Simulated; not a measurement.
**Geometry relaxation, with input and output: C6H6NO (charge +1) (part 2 of 2)**

Continued. System: C6H6NO, charge +1. Method: RKS PBE-D4/def2-SVP. The geometry comes from this level: GFN2-xTB.

Geometry of the input (Å):
```
N  -1.1880  0.8248  -2.3382
O  -0.1634  1.0756  -2.6977
C  -0.5307  -0.0278  -0.0618
C  -1.1546  -0.5423  1.0503
C  -0.3254  -0.8891  2.1149
C  1.0423  -0.7149  2.0285
C  1.6329  -0.1941  0.8884
C  0.8174  0.1575  -0.1845
H  -1.1943  0.2631  -0.9448
H  -2.2215  -0.6770  1.1144
H  -0.7806  -1.2964  3.0055
H  1.6704  -0.9897  2.8642
H  2.7002  -0.0588  0.8176
H  1.2694  0.5668  -1.0833
```

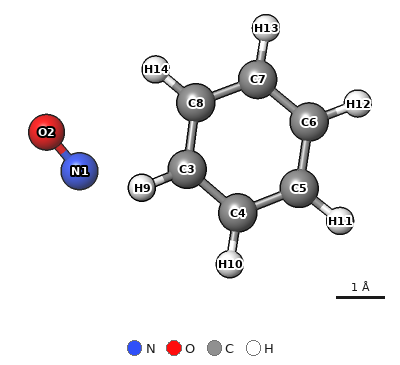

*The geometry at step 15 of the log (ball-and-stick view, seen on its broad side; atoms are numbered from 1 in the order of the input).*

What the program printed, continued:
```
relax step  34: F+E_penalty+E_count = -9828.48987552 eV  Δ(F+E_penalty+E_count) = -6.363e-5 eV  max|allowed force component| = 1.759e-2 eV/Å  Δτ_max = 0.0198 Å  (35 SCF iters, accepted)
1611 factors; their error is unknown
mean field evaluation 384: about -9828.1284 eV, gradient 2.4e-4 eV
mean field -9828.12844770 eV, -361.1770587083 hartree, gradient 2.3e-5 eV, S^2 0.000000; 1 other end points of the search recorded, 0 dependent functions left out
the calculation of the forces begins
reference -9828.12848676 eV, -361.1770601437 hartree; 28, 28 occupied and 114, 114 virtual orbitals, 1611 factors
Total energy: -9828.48991458 eV, -361.1903423712 hartree
Atom 0 at    -0.096008    -0.958226    -1.133984 Å, force    -0.017587    -0.003815    -0.000771 eV/Å
Atom 1 at    -0.288121    -1.182309    -2.214074 Å, force     0.008325     0.003731     0.007554 eV/Å
Atom 2 at    -0.622323     1.003963     0.265245 Å, force     0.007635    -0.000600    -0.003305 eV/Å
Atom 3 at    -1.241261    -0.044343     0.986935 Å, force     0.002185     0.003880    -0.006512 eV/Å
Atom 4 at    -0.455164    -1.074900     1.547028 Å, force    -0.005559    -0.004064    -0.004392 eV/Å
Atom 5 at     0.945136    -1.062861     1.386820 Å, force     0.014705     0.007356    -0.008577 eV/Å
Atom 6 at     1.566856    -0.021530     0.665388 Å, force    -0.007272     0.007426     0.005162 eV/Å
Atom 7 at     0.785057     1.014851     0.103971 Å, force     0.000089    -0.007364     0.000942 eV/Å
Atom 8 at    -1.232705     1.811246    -0.168630 Å, force    -0.000267    -0.001525     0.001203 eV/Å
Atom 9 at    -2.334753    -0.052640     1.113317 Å, force    -0.002260    -0.001698     0.002407 eV/Å
Atom 10 at    -0.938327    -1.887930     2.110197 Å, force     0.003211    -0.000047     0.001851 eV/Å
Atom 11 at     1.556293    -1.866419     1.825477 Å, force    -0.004033    -0.000299     0.001033 eV/Å
Atom 12 at     2.660614    -0.011548     0.541671 Å, force     0.001042    -0.003793     0.001737 eV/Å
Atom 13 at     1.268748     1.830376    -0.455730 Å, force    -0.000215     0.000813     0.001668 eV/Å
Dipole moment:    -0.032718    -0.081396    -0.217485 e Å
```

Trajectory as extended XYZ (Å, eV, eV/Å), 8 of the 34 frames kept, from step=1 to step=34:
```
14
Properties=species:S:1:pos:R:3:forces:R:3 step=1 energy=-9827.04427
N    -1.1880    0.8248   -2.3382   -0.4314   0.0883  -0.3305
O    -0.1634    1.0756   -2.6977    0.4213   0.2555  -0.5252
C    -0.5307   -0.0278   -0.0618   -0.2912   0.2479  -0.6940
C    -1.1546   -0.5423    1.0503   -0.2731  -0.2543   0.5610
C    -0.3254   -0.8891    2.1149   -0.5131  -0.0639   0.0315
C     1.0423   -0.7149    2.0285    0.2191  -0.1649   0.4544
C     1.6329   -0.1941    0.8884    0.1006   0.2243  -0.5303
C     0.8174    0.1575   -0.1845    0.4924   0.1160  -0.1545
H    -1.1943    0.2631   -0.9448   -0.2186  -0.1938   0.4308
H    -2.2215   -0.6770    1.1144   -0.7900  -0.0964   0.0411
H    -0.7806   -1.2964    3.0055   -0.2875  -0.2924   0.6520
H     1.6704   -0.9897    2.8642    0.4150  -0.1965   0.5894
H     2.7002   -0.0588    0.8176    0.7743   0.0918  -0.0292
H     1.2694    0.5668   -1.0833    0.3822   0.2384  -0.4965
14
Properties=species:S:1:pos:R:3:forces:R:3 step=6 energy=-9827.31144
N    -1.3152    0.9363   -2.6796    0.0435   0.0122  -0.0373
O    -0.3840    1.2539   -3.2018   -0.0448  -0.0168   0.0310
C    -0.5108   -0.0296   -0.0414    0.0316  -0.0138   0.0443
C    -1.1351   -0.5646    1.1122    0.0215  -0.0040  -0.0149
C    -0.3315   -0.9251    2.1974    0.0180  -0.0022   0.0054
C     1.0679   -0.7532    2.1230   -0.0263  -0.0036  -0.0049
C     1.6763   -0.2176    0.9594    0.0189   0.0091  -0.0004
C     0.8816    0.1464   -0.1323   -0.0437  -0.0137   0.0315
H    -1.1803    0.2516   -0.8842   -0.0207   0.0312  -0.0443
H    -2.2263   -0.6901    1.1523   -0.0111  -0.0015   0.0037
H    -0.7907   -1.3406    3.1069   -0.0092   0.0012   0.0044
H     1.6977   -1.0396    2.9794    0.0099  -0.0019   0.0027
H     2.7680   -0.0912    0.9177    0.0053   0.0017  -0.0047
H     1.3565    0.5611   -1.0354    0.0070   0.0021  -0.0163
14
Properties=species:S:1:pos:R:3:forces:R:3 step=10 energy=-9827.33408
N    -1.2782    0.7858   -2.7936    0.2529   0.0743  -0.1817
O    -0.3885    1.2691   -3.2633   -0.2504  -0.1484   0.1564
C    -0.5250    0.0238   -0.0125   -0.0444  -0.0457   0.0878
C    -1.1328   -0.5674    1.1249   -0.0356  -0.0120  -0.1605
C    -0.3254   -0.9536    2.1991    0.0832   0.0106   0.0201
C     1.0735   -0.7787    2.1215    0.0370   0.0175  -0.0541
C     1.6729   -0.2081    0.9690    0.0058  -0.0295   0.1544
C     0.8702    0.1825   -0.1082   -0.0652   0.0123  -0.0731
H    -1.2032    0.3825   -0.8154    0.0212   0.1414   0.0662
H    -2.2261   -0.6758    1.1754    0.0032  -0.0120   0.0080
H    -0.7810   -1.3693    3.1103   -0.0114   0.0098   0.0020
H     1.7109   -1.0972    2.9612   -0.0003  -0.0163  -0.0167
H     2.7658   -0.0946    0.9185   -0.0021   0.0066  -0.0075
H     1.3409    0.5987   -1.0132    0.0060  -0.0086  -0.0014
14
Properties=species:S:1:pos:R:3:forces:R:3 step=15 energy=-9827.64485
N    -0.9935    0.0782   -2.5427    0.2942   0.1057  -0.0401
O    -0.4065    0.8217   -3.1377   -0.2296  -0.2973   0.2633
C    -0.5618    0.3082    0.0600   -0.2594   0.2272  -0.5468
C    -1.1718   -0.4720    1.0734    0.2600   0.0298   0.1084
C    -0.3479   -1.0194    2.0612   -0.1210  -0.0702   0.0176
C     1.0611   -0.8715    1.9818   -0.0544  -0.0441   0.0129
C     1.6566   -0.1803    0.9083    0.1133   0.0164  -0.1362
C     0.8514    0.3972   -0.0801   -0.0242  -0.0134   0.2799
H    -1.2165    0.9950   -0.5170    0.0792  -0.0076   0.1430
H    -2.2647   -0.5675    1.1373   -0.0235   0.0382  -0.0201
H    -0.7970   -1.5491    2.9175    0.0448  -0.0113  -0.0680
H     1.6969   -1.3179    2.7641   -0.0261   0.0063  -0.0510
H     2.7512   -0.0828    0.8545   -0.0049  -0.0227  -0.0048
H     1.3165    0.9578   -0.9071   -0.0486   0.0431   0.0418
14
Properties=species:S:1:pos:R:3:forces:R:3 step=20 energy=-9827.97882
N    -0.4720   -0.4246   -1.9163   -0.4046   1.4852  -2.9504
O    -0.6272    0.2516   -2.8434    0.4619  -1.9249   3.0523
C    -0.5850    0.5632    0.0642   -0.1203   0.2308   0.0704
C    -1.1922   -0.3138    1.0067   -0.0045   0.0626  -0.1178
C    -0.3870   -1.0534    1.8810    0.0630  -0.0753   0.0107
C     1.0225   -0.9600    1.7960   -0.0239  -0.0014  -0.0144
C     1.6345   -0.1463    0.8183    0.0020  -0.0698   0.0174
C     0.8396    0.6304   -0.0358   -0.0232   0.1651  -0.0320
H    -1.2203    1.3130   -0.4380    0.0741   0.0267   0.0508
H    -2.2887   -0.3737    1.0772   -0.0017   0.0353   0.0025
H    -0.8448   -1.6913    2.6550    0.0091   0.0272  -0.0742
H     1.6481   -1.5158    2.5131   -0.0146  -0.0306  -0.0680
H     2.7316   -0.0885    0.7592   -0.0028  -0.0025  -0.0159
H     1.3149    1.3070   -0.7638   -0.0145   0.0718   0.0685
14
Properties=species:S:1:pos:R:3:forces:R:3 step=25 energy=-9828.40391
N    -0.1758   -0.8036   -1.3538   -0.1114   0.1648  -0.4840
O    -0.4368   -0.5725   -2.4261    0.1597  -0.2595   0.5868
C    -0.6147    0.8654    0.1956   -0.0199  -0.0141  -0.0332
C    -1.2284   -0.1324    0.9907    0.0673  -0.0446   0.0461
C    -0.4279   -1.0757    1.6714   -0.0051   0.0266  -0.0539
C     0.9743   -1.0401    1.5393    0.0143  -0.0105  -0.0144
C     1.5878   -0.0762    0.7111   -0.0008  -0.0262   0.0362
C     0.7988    0.8873    0.0429   -0.0016  -0.0071   0.0355
H    -1.2361    1.6174   -0.3142   -0.0017   0.0466   0.0019
H    -2.3243   -0.1653    1.0825   -0.0120   0.0260   0.0378
H    -0.8947   -1.8326    2.3220   -0.0182   0.0208  -0.0636
H     1.5948   -1.7611    2.1003   -0.0546   0.0464  -0.1241
H     2.6836   -0.0642    0.6052   -0.0121   0.0204  -0.0204
H     1.2736    1.6512   -0.5935   -0.0038   0.0104   0.0493
14
Properties=species:S:1:pos:R:3:forces:R:3 step=29 energy=-9828.48346
N    -0.1001   -0.9276   -1.1545   -0.2129  -0.0321  -0.7520
O    -0.3212   -1.0279   -2.2550    0.1781   0.0208   0.7337
C    -0.6233    0.9716    0.2430    0.0322   0.0013   0.0059
C    -1.2402   -0.0623    0.9886    0.0350  -0.0091  -0.0055
C    -0.4490   -1.0752    1.5741   -0.0172  -0.0250   0.0071
C     0.9505   -1.0610    1.4166    0.0385  -0.0058   0.0142
C     1.5709   -0.0342    0.6739    0.0012   0.0003   0.0370
C     0.7870    0.9865    0.0860   -0.0259  -0.0170   0.0199
H    -1.2365    1.7634   -0.2156    0.0051  -0.0032   0.0088
H    -2.3340   -0.0729    1.1131    0.0010  -0.0010  -0.0034
H    -0.9265   -1.8784    2.1577   -0.0014   0.0293  -0.0231
H     1.5627   -1.8525    1.8793   -0.0254   0.0429  -0.0346
H     2.6657   -0.0229    0.5585   -0.0059   0.0043  -0.0152
H     1.2679    1.7911   -0.4921   -0.0023  -0.0057   0.0071
14
Properties=species:S:1:pos:R:3:forces:R:3 step=34 energy=-9828.48988
N    -0.0960   -0.9582   -1.1340   -0.0176  -0.0038  -0.0008
O    -0.2881   -1.1823   -2.2141    0.0083   0.0037   0.0076
C    -0.6223    1.0040    0.2652    0.0076  -0.0006  -0.0033
C    -1.2413   -0.0443    0.9869    0.0022   0.0039  -0.0065
C    -0.4552   -1.0749    1.5470   -0.0056  -0.0041  -0.0044
C     0.9451   -1.0629    1.3868    0.0147   0.0074  -0.0086
C     1.5669   -0.0215    0.6654   -0.0073   0.0074   0.0052
C     0.7851    1.0149    0.1040    0.0001  -0.0074   0.0009
H    -1.2327    1.8112   -0.1686   -0.0003  -0.0015   0.0012
H    -2.3348   -0.0526    1.1133   -0.0023  -0.0017   0.0024
H    -0.9383   -1.8879    2.1102    0.0032   0.0000   0.0019
H     1.5563   -1.8664    1.8255   -0.0040  -0.0003   0.0010
H     2.6606   -0.0115    0.5417    0.0010  -0.0038   0.0017
H     1.2687    1.8304   -0.4557   -0.0002   0.0008   0.0017
```

Summary:

```tsv
quantity	value
outcome	converged
total energy	−9828.4899 eV
mean-field energy	−9828.1285 eV
SCF solution under orbital rotations	stable
largest force (length of the vector) at the end	0.019 eV/Å
hardware	4 threads of Intel Xeon @ 2.50GHz (Skylake/Cascade Lake), 192 GiB of memory available, shared host
wall time	2.6 min (CPU time 9.1 min)
peak memory	0.24 GiB
```
